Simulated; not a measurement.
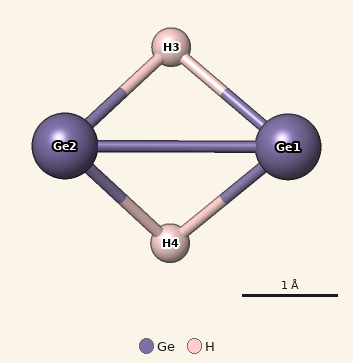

Fig. 1: The structure of run A (ball-and-stick view, seen at a tilt; atoms are numbered from 1 in the order of the input). Sticks mark near contacts.

**Ge$_{2}$H$_{2}$: one change and its effect**

System: Ge$_{2}$H$_{2}$, multiplicity 5.
Method of run A: UKS r2SCAN-D4/def2-TZVP.

The geometry: r2SCAN-D4/def2-TZVP start. Text and figures count atoms from 1; the logs count them from 0 in places.

## The input, run A
```yaml
crystal:
  periodic: [false, false, false]
  atoms:
    - {symbol: Ge, position_ang: [0.655987, 0.111114, -1.051094]}
    - {symbol: Ge, position_ang: [-0.088453, -0.675556, 1.040807]}
    - {symbol: H, position_ang: [0.366704, 0.927620, 0.479328]}
    - {symbol: H, position_ang: [-0.934238, -0.363189, -0.469031]}
basis:
  gaussian: {orbitals: def2-TZVP}
magnetization: {spin_polarized: true, initial_magnetization: 4}
hamiltonian: {xc: r2scan, dispersion: d4}
scf: {omitted_lower_state_checks: [starts]}
output: {orbitals: {seedname: orbitals}}
relax: {f_tol: 0.02, max_steps: 100}
```

Command:
```bash
dft run in.yaml --threads 4 --pin off --events-out ev --progress --plain --max-ram 3916MiB
```

Hardware: 4 threads of Arm Neoverse V2, 23 GiB of memory available, shared host.

## Output, shortened to warnings, some set-up lines, iterations and results (run A)
```
[...]
mean field evaluation 1: about -113061.1166 eV, gradient 1.6e1 eV
mean field evaluation 2: about -113060.9082 eV, gradient 1.7e1 eV
mean field evaluation 4: about -113062.0497 eV, gradient 6.5e-1 eV
mean field evaluation 8: about -113062.0361 eV, gradient 6.9e-2 eV
mean field evaluation 16: about -113062.0362 eV, gradient 6.4e-5 eV
relax step   1: F+E_penalty+E_count = -113062.05104369 eV  Δ(F+E_penalty+E_count) = +0.000e0 eV  max|allowed force component| = 3.312e0 eV/Å  Δτ_max = 0.0000 Å  (35 SCF …
relax step   2: F+E_penalty+E_count = -113063.02147763 eV  Δ(F+E_penalty+E_count) = -9.704e-1 eV  max|allowed force component| = 5.617e-1 eV/Å  Δτ_max = 0.1945 Å  (35 SCF …
mean field evaluation 32: about -113063.2194 eV, gradient 1.1e-4 eV
relax step   3: F+E_penalty+E_count = -113063.23464681 eV  Δ(F+E_penalty+E_count) = -2.132e-1 eV  max|allowed force component| = 7.212e-1 eV/Å  Δτ_max = 0.2000 Å  (37 SCF …
relax step   4: F+E_penalty+E_count = -113063.28998143 eV  Δ(F+E_penalty+E_count) = -5.533e-2 eV  max|allowed force component| = 1.141e-1 eV/Å  Δτ_max = 0.0747 Å  (34 SCF …
relax step   5: F+E_penalty+E_count = -113063.29098665 eV  Δ(F+E_penalty+E_count) = -1.005e-3 eV  max|allowed force component| = 3.187e-3 eV/Å  Δτ_max = 0.0078 Å  (35 SCF …
these checks for a lower state are left out or cut short: starts
804 factors; their error is unknown
mean field -113063.27465002 eV, -4154.9987063481 hartree, gradient 1.9e-5 eV, S^2 6.011308; 0 other end points of the search recorded, 0 dependent functions left out
the calculation of the forces begins
reference -113063.27466020 eV, -4154.9987067221 hartree; 35, 31 occupied and 73, 77 virtual orbitals, 804 factors
Total energy: -113063.29099683 eV, -4154.9993070824 hartree
Atom 0 at     0.433234     0.457432    -1.216892 Å, force     0.000842     0.001481    -0.003176 eV/Å
Atom 1 at    -0.432867    -0.457802     1.216891 Å, force    -0.001418    -0.000907     0.003187 eV/Å
Atom 2 at     0.716401     0.711178     0.522381 Å, force    -0.000753    -0.001320    -0.000760 eV/Å
Atom 3 at    -0.716767    -0.710819    -0.522370 Å, force     0.001330     0.000747     0.000750 eV/Å
Dipole moment:     0.000026    -0.000026    -0.000000 e Å
Checks for a lower state left out: starts
```

For run B the input was changed thus:
```diff
-magnetization: {spin_polarized: true, initial_magnetization: 4}
+magnetization: {spin_polarized: true, initial_magnetization: 2}
```

How does run B compare with run A?

With the same method and basis, run B lies 58.0 kcal/mol lower. The HOMO goes from −4.11 to −3.82 eV. The LUMO goes from −5.86 to −3.44 eV. Where the LUMO lies below the HOMO, the two belong to different spins, or the levels aren't filled from the bottom. The dipole moment goes from 0.00 to 0.04 D. On the same kind of shared host run B took about 7.2 times as long.

## Output, shortened to warnings, some set-up lines, iterations and results (run B)
```
[...]
mean field evaluation 1: about -113064.4187 eV, gradient 1.7e1 eV
mean field evaluation 2: about -113064.2520 eV, gradient 1.8e1 eV
mean field evaluation 4: about -113065.5211 eV, gradient 7.3e-1 eV
mean field evaluation 8: about -113065.5090 eV, gradient 3.0e-2 eV
mean field evaluation 16: about -113065.5090 eV, gradient 1.2e-3 eV
[... 12 lines ...]
mean field evaluation 192: about -113065.7856 eV, gradient 1.7e-5 eV
relax step   8: F+E_penalty+E_count = -113065.80186693 eV  Δ(F+E_penalty+E_count) = -6.483e-5 eV  max|allowed force component| = 1.296e-1 eV/Å  Δτ_max = 0.0049 Å  (97 SCF …
relax step   9: F+E_penalty+E_count = -113065.80589943 eV  Δ(F+E_penalty+E_count) = -4.033e-3 eV  max|allowed force component| = 6.549e-2 eV/Å  Δτ_max = 0.0703 Å  (102 SCF …
mean field evaluation 224: about -113065.7905 eV, gradient 1.1e-4 eV
relax step  10: F+E_penalty+E_count = -113065.80682009 eV  Δ(F+E_penalty+E_count) = -9.207e-4 eV  max|allowed force component| = 1.683e-2 eV/Å  Δτ_max = 0.0280 Å  (103 SCF …
these checks for a lower state are left out or cut short: starts
804 factors; their error is unknown
mean field -113065.79045112 eV, -4155.0911603333 hartree, gradient 1.5e-8 eV, S^2 2.013962; 0 other end points of the search recorded, 0 dependent functions left out
the calculation of the forces begins
reference -113065.79046100 eV, -4155.0911606964 hartree; 34, 32 occupied and 74, 76 virtual orbitals, 804 factors
Total energy: -113065.80682996 eV, -4155.0917622447 hartree
Atom 0 at     0.494790     0.421060    -1.251780 Å, force    -0.003656     0.001478    -0.002104 eV/Å
Atom 1 at    -0.395485    -0.519720     1.250024 Å, force    -0.004622     0.000472    -0.000104 eV/Å
Atom 2 at     0.618922     0.707965     0.486514 Å, force    -0.008550    -0.013005    -0.008175 eV/Å
Atom 3 at    -0.718227    -0.609316    -0.484749 Å, force     0.016828     0.011055     0.010384 eV/Å
Dipole moment:    -0.006258     0.006487     0.000212 e Å
Checks for a lower state left out: starts
```

## The two runs side by side

```tsv
quantity	run A	run B
outcome	converged	converged
total energy (hartree)	−4154.999307	−4155.091762
HOMO (eV)	−4.11	−3.82
LUMO (eV)	−5.86	−3.44
dipole moment (D)	0.00	0.04
⟨S²⟩	6.011	2.014
largest force (eV/Å)	0.004	0.023
basis functions	108	108
wall time (shared host)	15 s	1.8 min
```
